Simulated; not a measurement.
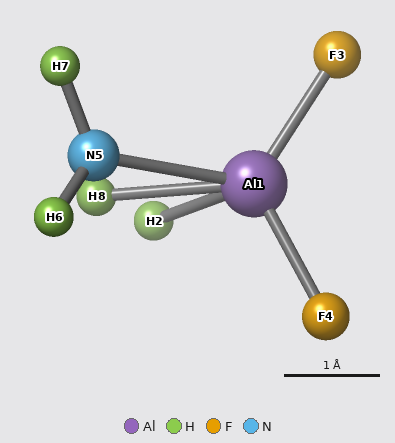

**Figure 1.** The input geometry (ball-and-stick view, seen at a tilt; atoms are numbered from 1 in the order of the input). Sticks mark near contacts. Bond lengths as drawn: Al–F 1.66 Å, Al–H 1.79 to 1.80 Å, Al–N 1.86 Å and H–N 1.02 Å.

## AlNH₄F₂: molecular dynamics (part 1 of 3)

System: AlNH₄F₂.
Method: RKS PBE0/def2-SVP.

It belongs to a series of runs on one base structure; here: dynamics from the highest image of the converged band. Figures and captions count atoms from 1; the log counts them from 0 in places.

Input file:
```yaml
crystal:
  periodic: [false, false, false]
  atoms:
    - { symbol: Al, position_ang: [0.063971, -0.367179, -0.000562] }
    - { symbol: H, position_ang: [-0.211051, 0.051177, 1.723482] }
    - { symbol: F, position_ang: [1.53449, 0.252631, -0.456429] }
    - { symbol: F, position_ang: [-1.315008, -0.003342, -0.850182] }
    - { symbol: "N", position_ang: [0.104803, -2.054991, 0.790169] }
    - { symbol: H, position_ang: [-0.667116, -2.71287, 0.689454] }
    - { symbol: H, position_ang: [0.975285, -2.569181, 0.917074] }
    - { symbol: H, position_ang: [-0.117372, -0.942346, 1.679693] }
basis:
  gaussian: { orbitals: def2-SVP }
hamiltonian:
  xc: pbe0
md:
  timestep: 0.5
  n_steps: 200
  ensemble: nve
  temperature: 300.0
  initial_velocities: maxwell_boltzmann
  seed: 4182
```

Machine: 1 thread of Intel Xeon (Granite Rapids), 32 GiB of memory available, shared host.

Launch command:
```bash
dft run input.yaml --threads 1 --pin off --max-ram 2048MiB --backend cpu --events-out ev --progress --plain --runs-dir out
```

What the program printed:
```
Engine: dft, x86_64-unknown-linux-gnu
Functional definition: PBE0
  parameter a = 0.25
  parameter kappa = 0.804
  parameter beta = 0.06672455060314922
  exchange = (1 - a)*pbe_x(kappa = kappa, mu = beta*pi^2/3) + a*exact_x
  correlation = pbe_c(beta = beta)
817 factors; integrals over basis functions are off by at most 3.3e-4 eV
mean field evaluation 1: about -13564.5751 eV, gradient 6.5e1 eV
mean field evaluation 2: about -13555.1772 eV, gradient 9.4e1 eV
mean field evaluation 4: about -13571.8903 eV, gradient 2.0e0 eV
mean field evaluation 8: about -13571.9179 eV, gradient 1.8e-2 eV
mean field -13571.91788458 eV, -498.7587828820 hartree, gradient 4.7e-5 eV, S^2 0.000000; 0 other end points of the search recorded, 0 dependent functions left out
the calculation of the forces begins
reference -13571.91791484 eV, -498.7587839939 hartree; 21, 21 occupied and 59, 59 virtual orbitals, 817 factors
md step     0: t =     0.00 fs  T =   300.0 K  F+E_penalty+E_count = -13571.91788458 eV  E_kin = 0.232668 eV  conserved = -13571.68521658 eV  (23 SCF iters)
these checks for a lower state are left out or cut short: starts, cluster_reference, orbital_swaps, neighbouring_geometries, increment
817 factors; integrals over basis functions are off by at most 3.2e-4 eV
mean field evaluation 16: about -13571.8938 eV, gradient 2.4e-3 eV
mean field -13571.91305497 eV, -498.7586053972 hartree, gradient 1.1e-5 eV, S^2 0.000000; 0 other end points of the search recorded, 0 dependent functions left out
the calculation of the forces begins
reference -13571.91308516 eV, -498.7586065066 hartree; 21, 21 occupied and 59, 59 virtual orbitals, 817 factors
md step     1: t =     0.50 fs  T =   293.9 K  F+E_penalty+E_count = -13571.91305497 eV  E_kin = 0.227940 eV  conserved = -13571.68511506 eV  (28 SCF iters)
[... from here on the SCF iterations and repeated set-up lines of each step are left out, up to the last step ...]
md step     2: t =     1.00 fs  T =   277.1 K  F+E_penalty+E_count = -13571.89969588 eV  E_kin = 0.214882 eV  conserved = -13571.68481367 eV  (27 SCF iters)
md step     3: t =     1.50 fs  T =   255.3 K  F+E_penalty+E_count = -13571.88247986 eV  E_kin = 0.198039 eV  conserved = -13571.68444068 eV  (28 SCF iters)
md step     4: t =     2.00 fs  T =   235.9 K  F+E_penalty+E_count = -13571.86712568 eV  E_kin = 0.182942 eV  conserved = -13571.68418374 eV  (28 SCF iters)
md step     5: t =     2.50 fs  T =   223.6 K  F+E_penalty+E_count = -13571.85756651 eV  E_kin = 0.173395 eV  conserved = -13571.68417143 eV  (28 SCF iters)
md step     6: t =     3.00 fs  T =   218.8 K  F+E_penalty+E_count = -13571.85404405 eV  E_kin = 0.169666 eV  conserved = -13571.68437814 eV  (29 SCF iters)
md step     7: t =     3.50 fs  T =   217.7 K  F+E_penalty+E_count = -13571.85347206 eV  E_kin = 0.168822 eV  conserved = -13571.68465014 eV  (28 SCF iters)
md step     8: t =     4.00 fs  T =   215.2 K  F+E_penalty+E_count = -13571.85171467 eV  E_kin = 0.166893 eV  conserved = -13571.68482119 eV  (28 SCF iters)
md step     9: t =     4.50 fs  T =   208.0 K  F+E_penalty+E_count = -13571.84610603 eV  E_kin = 0.161294 eV  conserved = -13571.68481168 eV  (28 SCF iters)
md step    10: t =     5.00 fs  T =   196.1 K  F+E_penalty+E_count = -13571.83672510 eV  E_kin = 0.152079 eV  conserved = -13571.68464568 eV  (28 SCF iters)
md step    11: t =     5.50 fs  T =   182.7 K  F+E_penalty+E_count = -13571.82609716 eV  E_kin = 0.141689 eV  conserved = -13571.68440839 eV  (28 SCF iters)
md step    12: t =     6.00 fs  T =   172.4 K  F+E_penalty+E_count = -13571.81791202 eV  E_kin = 0.133718 eV  conserved = -13571.68419376 eV  (29 SCF iters)
md step    13: t =     6.50 fs  T =   169.5 K  F+E_penalty+E_count = -13571.81555037 eV  E_kin = 0.131479 eV  conserved = -13571.68407137 eV  (28 SCF iters)
md step    14: t =     7.00 fs  T =   176.5 K  F+E_penalty+E_count = -13571.82095691 eV  E_kin = 0.136882 eV  conserved = -13571.68407457 eV  (28 SCF iters)
md step    15: t =     7.50 fs  T =   193.3 K  F+E_penalty+E_count = -13571.83408842 eV  E_kin = 0.149890 eV  conserved = -13571.68419852 eV  (28 SCF iters)
md step    16: t =     8.00 fs  T =   217.4 K  F+E_penalty+E_count = -13571.85298913 eV  E_kin = 0.168587 eV  conserved = -13571.68440177 eV  (24 SCF iters)
md step    17: t =     8.50 fs  T =   244.8 K  F+E_penalty+E_count = -13571.87447666 eV  E_kin = 0.189868 eV  conserved = -13571.68460835 eV  (27 SCF iters)
md step    18: t =     9.00 fs  T =   271.6 K  F+E_penalty+E_count = -13571.89537529 eV  E_kin = 0.210655 eV  conserved = -13571.68472025 eV  (27 SCF iters)
md step    19: t =     9.50 fs  T =   295.8 K  F+E_penalty+E_count = -13571.91407814 eV  E_kin = 0.229431 eV  conserved = -13571.68464737 eV  (27 SCF iters)
md step    20: t =    10.00 fs  T =   319.2 K  F+E_penalty+E_count = -13571.93193590 eV  E_kin = 0.247576 eV  conserved = -13571.68435941 eV  (27 SCF iters)
md step    21: t =    10.50 fs  T =   347.8 K  F+E_penalty+E_count = -13571.95366952 eV  E_kin = 0.269730 eV  conserved = -13571.68393965 eV  (27 SCF iters)
md step    22: t =    11.00 fs  T =   390.0 K  F+E_penalty+E_count = -13571.98604523 eV  E_kin = 0.302453 eV  conserved = -13571.68359187 eV  (27 SCF iters)
md step    23: t =    11.50 fs  T =   452.9 K  F+E_penalty+E_count = -13572.03478158 eV  E_kin = 0.351213 eV  conserved = -13571.68356852 eV  (27 SCF iters)
md step    24: t =    12.00 fs  T =   537.4 K  F+E_penalty+E_count = -13572.10081905 eV  E_kin = 0.416767 eV  conserved = -13571.68405182 eV  (28 SCF iters)
md step    25: t =    12.50 fs  T =   635.2 K  F+E_penalty+E_count = -13572.17772919 eV  E_kin = 0.492660 eV  conserved = -13571.68506883 eV  (27 SCF iters)
md step    26: t =    13.00 fs  T =   728.7 K  F+E_penalty+E_count = -13572.25157016 eV  E_kin = 0.565118 eV  conserved = -13571.68645201 eV  (27 SCF iters)
md step    27: t =    13.50 fs  T =   794.3 K  F+E_penalty+E_count = -13572.30382889 eV  E_kin = 0.616061 eV  conserved = -13571.68776808 eV  (28 SCF iters)
md step    28: t =    14.00 fs  T =   812.5 K  F+E_penalty+E_count = -13572.31835143 eV  E_kin = 0.630109 eV  conserved = -13571.68824233 eV  (27 SCF iters)
md step    29: t =    14.50 fs  T =   781.0 K  F+E_penalty+E_count = -13572.29275552 eV  E_kin = 0.605720 eV  conserved = -13571.68703576 eV  (27 SCF iters)
md step    30: t =    15.00 fs  T =   728.7 K  F+E_penalty+E_count = -13572.24937461 eV  E_kin = 0.565117 eV  conserved = -13571.68425764 eV  (29 SCF iters)
md step    31: t =    15.50 fs  T =   708.7 K  F+E_penalty+E_count = -13572.23146379 eV  E_kin = 0.549647 eV  conserved = -13571.68181697 eV  (28 SCF iters)
md step    32: t =    16.00 fs  T =   764.6 K  F+E_penalty+E_count = -13572.27501166 eV  E_kin = 0.593016 eV  conserved = -13571.68199523 eV  (28 SCF iters)
md step    33: t =    16.50 fs  T =   893.1 K  F+E_penalty+E_count = -13572.37733572 eV  E_kin = 0.692684 eV  conserved = -13571.68465210 eV  (27 SCF iters)
md step    34: t =    17.00 fs  T =  1046.5 K  F+E_penalty+E_count = -13572.49908231 eV  E_kin = 0.811636 eV  conserved = -13571.68744583 eV  (25 SCF iters)
md step    35: t =    17.50 fs  T =  1171.0 K  F+E_penalty+E_count = -13572.59687145 eV  E_kin = 0.908216 eV  conserved = -13571.68865518 eV  (27 SCF iters)
md step    36: t =    18.00 fs  T =  1239.1 K  F+E_penalty+E_count = -13572.64928568 eV  E_kin = 0.961001 eV  conserved = -13571.68828437 eV  (27 SCF iters)
md step    37: t =    18.50 fs  T =  1253.1 K  F+E_penalty+E_count = -13572.65897535 eV  E_kin = 0.971864 eV  conserved = -13571.68711090 eV  (28 SCF iters)
md step    38: t =    19.00 fs  T =  1233.2 K  F+E_penalty+E_count = -13572.64218974 eV  E_kin = 0.956415 eV  conserved = -13571.68577490 eV  (28 SCF iters)
md step    39: t =    19.50 fs  T =  1204.8 K  F+E_penalty+E_count = -13572.61896212 eV  E_kin = 0.934365 eV  conserved = -13571.68459665 eV  (26 SCF iters)
md step    40: t =    20.00 fs  T =  1191.2 K  F+E_penalty+E_count = -13572.60757035 eV  E_kin = 0.923837 eV  conserved = -13571.68373359 eV  (27 SCF iters)
md step    41: t =    20.50 fs  T =  1209.8 K  F+E_penalty+E_count = -13572.62155266 eV  E_kin = 0.938240 eV  conserved = -13571.68331278 eV  (28 SCF iters)
md step    42: t =    21.00 fs  T =  1268.8 K  F+E_penalty+E_count = -13572.66748150 eV  E_kin = 0.984041 eV  conserved = -13571.68344036 eV  (28 SCF iters)
md step    43: t =    21.50 fs  T =  1365.6 K  F+E_penalty+E_count = -13572.74328958 eV  E_kin = 1.059133 eV  conserved = -13571.68415667 eV  (27 SCF iters)
md step    44: t =    22.00 fs  T =  1485.8 K  F+E_penalty+E_count = -13572.83775246 eV  E_kin = 1.152336 eV  conserved = -13571.68541685 eV  (27 SCF iters)
md step    45: t =    22.50 fs  T =  1604.5 K  F+E_penalty+E_count = -13572.93144532 eV  E_kin = 1.244357 eV  conserved = -13571.68708788 eV  (27 SCF iters)
md step    46: t =    23.00 fs  T =  1689.7 K  F+E_penalty+E_count = -13572.99935311 eV  E_kin = 1.310496 eV  conserved = -13571.68885707 eV  (28 SCF iters)
md step    47: t =    23.50 fs  T =  1710.4 K  F+E_penalty+E_count = -13573.01653786 eV  E_kin = 1.326526 eV  conserved = -13571.69001197 eV  (27 SCF iters)
md step    48: t =    24.00 fs  T =  1650.8 K  F+E_penalty+E_count = -13572.96965455 eV  E_kin = 1.280259 eV  conserved = -13571.68939594 eV  (25 SCF iters)
md step    49: t =    24.50 fs  T =  1530.9 K  F+E_penalty+E_count = -13572.87357186 eV  E_kin = 1.187286 eV  conserved = -13571.68628578 eV  (28 SCF iters)
md step    50: t =    25.00 fs  T =  1414.2 K  F+E_penalty+E_count = -13572.77902573 eV  E_kin = 1.096831 eV  conserved = -13571.68219504 eV  (28 SCF iters)
md step    51: t =    25.50 fs  T =  1375.6 K  F+E_penalty+E_count = -13572.74763018 eV  E_kin = 1.066897 eV  conserved = -13571.68073279 eV  (27 SCF iters)
md step    52: t =    26.00 fs  T =  1440.5 K  F+E_penalty+E_count = -13572.80064712 eV  E_kin = 1.117179 eV  conserved = -13571.68346853 eV  (27 SCF iters)
md step    53: t =    26.50 fs  T =  1560.3 K  F+E_penalty+E_count = -13572.89777612 eV  E_kin = 1.210102 eV  conserved = -13571.68767371 eV  (25 SCF iters)
md step    54: t =    27.00 fs  T =  1656.5 K  F+E_penalty+E_count = -13572.97476892 eV  E_kin = 1.284725 eV  conserved = -13571.69004410 eV  (27 SCF iters)
md step    55: t =    27.50 fs  T =  1678.5 K  F+E_penalty+E_count = -13572.99166806 eV  E_kin = 1.301793 eV  conserved = -13571.68987531 eV  (27 SCF iters)
md step    56: t =    28.00 fs  T =  1622.4 K  F+E_penalty+E_count = -13572.94648033 eV  E_kin = 1.258287 eV  conserved = -13571.68819332 eV  (27 SCF iters)
md step    57: t =    28.50 fs  T =  1516.4 K  F+E_penalty+E_count = -13572.86216108 eV  E_kin = 1.176062 eV  conserved = -13571.68609866 eV  (29 SCF iters)
md step    58: t =    29.00 fs  T =  1400.0 K  F+E_penalty+E_count = -13572.77000433 eV  E_kin = 1.085749 eV  conserved = -13571.68425562 eV  (29 SCF iters)
md step    59: t =    29.50 fs  T =  1309.4 K  F+E_penalty+E_count = -13572.69854020 eV  E_kin = 1.015512 eV  conserved = -13571.68302807 eV  (29 SCF iters)
md step    60: t =    30.00 fs  T =  1269.4 K  F+E_penalty+E_count = -13572.66711590 eV  E_kin = 0.984514 eV  conserved = -13571.68260221 eV  (27 SCF iters)
md step    61: t =    30.50 fs  T =  1288.9 K  F+E_penalty+E_count = -13572.68259006 eV  E_kin = 0.999606 eV  conserved = -13571.68298455 eV  (28 SCF iters)
md step    62: t =    31.00 fs  T =  1360.3 K  F+E_penalty+E_count = -13572.73903714 eV  E_kin = 1.055018 eV  conserved = -13571.68401955 eV  (27 SCF iters)
md step    63: t =    31.50 fs  T =  1462.9 K  F+E_penalty+E_count = -13572.82009197 eV  E_kin = 1.134597 eV  conserved = -13571.68549477 eV  (27 SCF iters)
md step    64: t =    32.00 fs  T =  1566.9 K  F+E_penalty+E_count = -13572.90244378 eV  E_kin = 1.215231 eV  conserved = -13571.68721289 eV  (28 SCF iters)
md step    65: t =    32.50 fs  T =  1638.4 K  F+E_penalty+E_count = -13572.95951526 eV  E_kin = 1.270640 eV  conserved = -13571.68887502 eV  (28 SCF iters)
md step    66: t =    33.00 fs  T =  1646.7 K  F+E_penalty+E_count = -13572.96696063 eV  E_kin = 1.277150 eV  conserved = -13571.68981088 eV  (29 SCF iters)
md step    67: t =    33.50 fs  T =  1578.8 K  F+E_penalty+E_count = -13572.91340456 eV  E_kin = 1.224440 eV  conserved = -13571.68896454 eV  (28 SCF iters)
md step    68: t =    34.00 fs  T =  1456.4 K  F+E_penalty+E_count = -13572.81533846 eV  E_kin = 1.129488 eV  conserved = -13571.68585074 eV  (29 SCF iters)
md step    69: t =    34.50 fs  T =  1340.1 K  F+E_penalty+E_count = -13572.72151592 eV  E_kin = 1.039339 eV  conserved = -13571.68217717 eV  (28 SCF iters)
md step    70: t =    35.00 fs  T =  1295.7 K  F+E_penalty+E_count = -13572.68611690 eV  E_kin = 1.004865 eV  conserved = -13571.68125142 eV  (28 SCF iters)
md step    71: t =    35.50 fs  T =  1338.9 K  F+E_penalty+E_count = -13572.72244037 eV  E_kin = 1.038402 eV  conserved = -13571.68403837 eV  (25 SCF iters)
md step    72: t =    36.00 fs  T =  1421.0 K  F+E_penalty+E_count = -13572.78981613 eV  E_kin = 1.102056 eV  conserved = -13571.68775987 eV  (29 SCF iters)
md step    73: t =    36.50 fs  T =  1472.7 K  F+E_penalty+E_count = -13572.83170992 eV  E_kin = 1.142146 eV  conserved = -13571.68956421 eV  (29 SCF iters)
md step    74: t =    37.00 fs  T =  1455.1 K  F+E_penalty+E_count = -13572.81752211 eV  E_kin = 1.128491 eV  conserved = -13571.68903137 eV  (28 SCF iters)
md step    75: t =    37.50 fs  T =  1372.6 K  F+E_penalty+E_count = -13572.75170784 eV  E_kin = 1.064504 eV  conserved = -13571.68720384 eV  (29 SCF iters)
md step    76: t =    38.00 fs  T =  1257.0 K  F+E_penalty+E_count = -13572.66003371 eV  E_kin = 0.974865 eV  conserved = -13571.68516897 eV  (28 SCF iters)
md step    77: t =    38.50 fs  T =  1146.9 K  F+E_penalty+E_count = -13572.57306245 eV  E_kin = 0.889452 eV  conserved = -13571.68361054 eV  (29 SCF iters)
md step    78: t =    39.00 fs  T =  1072.9 K  F+E_penalty+E_count = -13572.51491365 eV  E_kin = 0.832066 eV  conserved = -13571.68284754 eV  (27 SCF iters)
md step    79: t =    39.50 fs  T =  1050.6 K  F+E_penalty+E_count = -13572.49771895 eV  E_kin = 0.814823 eV  conserved = -13571.68289550 eV  (28 SCF iters)
md step    80: t =    40.00 fs  T =  1079.8 K  F+E_penalty+E_count = -13572.52096851 eV  E_kin = 0.837413 eV  conserved = -13571.68355513 eV  (27 SCF iters)
md step    81: t =    40.50 fs  T =  1147.2 K  F+E_penalty+E_count = -13572.57433841 eV  E_kin = 0.889757 eV  conserved = -13571.68458153 eV  (28 SCF iters)
md step    82: t =    41.00 fs  T =  1232.2 K  F+E_penalty+E_count = -13572.64149410 eV  E_kin = 0.955663 eV  conserved = -13571.68583066 eV  (28 SCF iters)
md step    83: t =    41.50 fs  T =  1309.3 K  F+E_penalty+E_count = -13572.70271324 eV  E_kin = 1.015466 eV  conserved = -13571.68724712 eV  (27 SCF iters)
md step    84: t =    42.00 fs  T =  1351.2 K  F+E_penalty+E_count = -13572.73654302 eV  E_kin = 1.047899 eV  conserved = -13571.68864410 eV  (28 SCF iters)
md step    85: t =    42.50 fs  T =  1333.6 K  F+E_penalty+E_count = -13572.72365164 eV  E_kin = 1.034254 eV  conserved = -13571.68939796 eV  (28 SCF iters)
md step    86: t =    43.00 fs  T =  1248.6 K  F+E_penalty+E_count = -13572.65685296 eV  E_kin = 0.968388 eV  conserved = -13571.68846513 eV  (27 SCF iters)
md step    87: t =    43.50 fs  T =  1122.2 K  F+E_penalty+E_count = -13572.55573418 eV  E_kin = 0.870354 eV  conserved = -13571.68538006 eV  (27 SCF iters)
md step    88: t =    44.00 fs  T =  1016.8 K  F+E_penalty+E_count = -13572.47047027 eV  E_kin = 0.788596 eV  conserved = -13571.68187467 eV  (28 SCF iters)
md step    89: t =    44.50 fs  T =   996.5 K  F+E_penalty+E_count = -13572.45404753 eV  E_kin = 0.772816 eV  conserved = -13571.68123197 eV  (26 SCF iters)
md step    90: t =    45.00 fs  T =  1071.9 K  F+E_penalty+E_count = -13572.51568461 eV  E_kin = 0.831353 eV  conserved = -13571.68433201 eV  (28 SCF iters)
md step    91: t =    45.50 fs  T =  1187.1 K  F+E_penalty+E_count = -13572.60898000 eV  E_kin = 0.920683 eV  conserved = -13571.68829725 eV  (28 SCF iters)
md step    92: t =    46.00 fs  T =  1266.2 K  F+E_penalty+E_count = -13572.67221068 eV  E_kin = 0.982014 eV  conserved = -13571.69019702 eV  (28 SCF iters)
md step    93: t =    46.50 fs  T =  1266.8 K  F+E_penalty+E_count = -13572.67206009 eV  E_kin = 0.982486 eV  conserved = -13571.68957371 eV  (28 SCF iters)
md step    94: t =    47.00 fs  T =  1194.0 K  F+E_penalty+E_count = -13572.61355499 eV  E_kin = 0.926046 eV  conserved = -13571.68750857 eV  (28 SCF iters)
md step    95: t =    47.50 fs  T =  1083.7 K  F+E_penalty+E_count = -13572.52564331 eV  E_kin = 0.840437 eV  conserved = -13571.68520594 eV  (28 SCF iters)
md step    96: t =    48.00 fs  T =   979.0 K  F+E_penalty+E_count = -13572.44273592 eV  E_kin = 0.759247 eV  conserved = -13571.68348847 eV  (28 SCF iters)
md step    97: t =    48.50 fs  T =   913.6 K  F+E_penalty+E_count = -13572.39128570 eV  E_kin = 0.708548 eV  conserved = -13571.68273790 eV  (28 SCF iters)
md step    98: t =    49.00 fs  T =   903.0 K  F+E_penalty+E_count = -13572.38322550 eV  E_kin = 0.700306 eV  conserved = -13571.68291927 eV  (28 SCF iters)
md step    99: t =    49.50 fs  T =   944.2 K  F+E_penalty+E_count = -13572.41600004 eV  E_kin = 0.732274 eV  conserved = -13571.68372638 eV  (29 SCF iters)
md step   100: t =    50.00 fs  T =  1021.4 K  F+E_penalty+E_count = -13572.47695843 eV  E_kin = 0.792120 eV  conserved = -13571.68483840 eV  (27 SCF iters)
md step   101: t =    50.50 fs  T =  1111.8 K  F+E_penalty+E_count = -13572.54834651 eV  E_kin = 0.862251 eV  conserved = -13571.68609548 eV  (28 SCF iters)
md step   102: t =    51.00 fs  T =  1189.9 K  F+E_penalty+E_count = -13572.61029821 eV  E_kin = 0.922858 eV  conserved = -13571.68744068 eV  (27 SCF iters)
md step   103: t =    51.50 fs  T =  1230.0 K  F+E_penalty+E_count = -13572.64260158 eV  E_kin = 0.953953 eV  conserved = -13571.68864843 eV  (27 SCF iters)
md step   104: t =    52.00 fs  T =  1212.1 K  F+E_penalty+E_count = -13572.62909129 eV  E_kin = 0.940059 eV  conserved = -13571.68903274 eV  (27 SCF iters)
md step   105: t =    52.50 fs  T =  1135.5 K  F+E_penalty+E_count = -13572.56826858 eV  E_kin = 0.880636 eV  conserved = -13571.68763294 eV  (27 SCF iters)
md step   106: t =    53.00 fs  T =  1033.7 K  F+E_penalty+E_count = -13572.48611945 eV  E_kin = 0.801697 eV  conserved = -13571.68442224 eV  (28 SCF iters)
```

Run time: the PBE0/def2-SVP dynamics run behind this (8 atoms in its input) took 4.8 min of wall time on one thread of Intel Xeon 6975P-C (Granite Rapids). The machine was shared, so the time is rough. The program was a development build.
